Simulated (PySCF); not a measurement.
# O2Se (Selenium dioxide): what the fields show

```xyz
3

O    -1.2420   -0.4091    0.1152
Se   -0.0205    0.5496   -0.2665
O     1.4087   -0.0214    0.1673
```

Geometry: PBE0-D3(BJ)/def2-TZVP.

These are results of PySCF 2.14.0, PBE0/pcSseg-2, SCF density, gas phase, non-relativistic, not measurements.

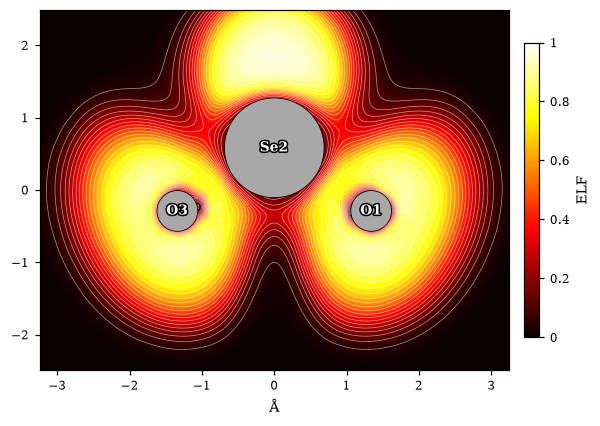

Figure 1. Electron localisation function on the molecular plane. Grey discs cover the atomic cores.

Q: Describe what can be read from this map.

A: The plane passes through O and Se nuclei. Se–O (1.60 Å): the ELF peaks at about 0.80 in the valence shell of O, 0.6 Å from its nucleus, and is about 0.45 at the midpoint. The ELF also peaks beside O1, O3 and Se2, away from the bonds: lone-pair regions.

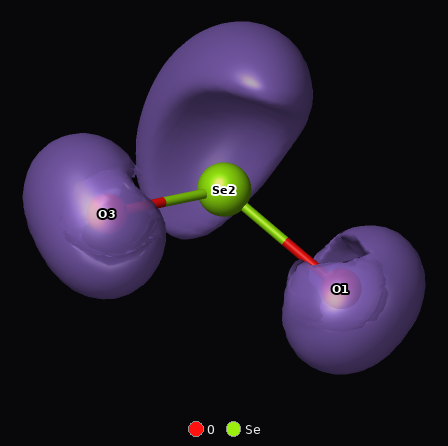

Figure 2. Isosurface of the ELF at 0.8 (purple), seen at an oblique angle. Core shells and regions of very low density are left out.

Q: Identify the bonds, lone pairs and shells in this picture.

A: The surface consists of two lobes on O, pointing away from the bonds (lone pairs, which may merge into one lobe) and one lobe on Se, pointing away from the bonds (lone pairs, which may merge into one lobe).

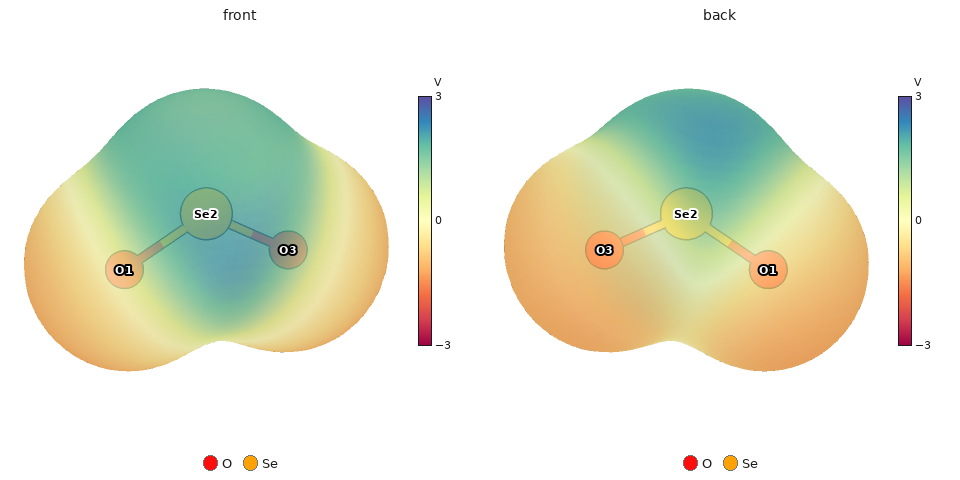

Figure 3. The molecular electrostatic potential painted on the density surface at 0.002 e/bohr³, seen from the front and from behind; red is negative and blue positive.

Q: Which sites attract a positive test charge, and which a negative one?

A: A positive charge is drawn to the negative regions and a negative charge to the positive ones. The most negative region (about −1.2 V, or −28 kcal/mol for a unit charge) lies over O1 and O3, the most positive (about +2.2 V, or +51 kcal/mol for a unit charge) over Se2.

Q: How polar is the molecule by this calculation?

A: Its dipole moment is 2.84 D.

The PBE0/pcSseg-2 NMR shielding run behind this (3 atoms in its input) took 6 s on one thread of AMD EPYC 9R14, with a peak memory of 0.58 GiB. The host was shared, so the time is rough.
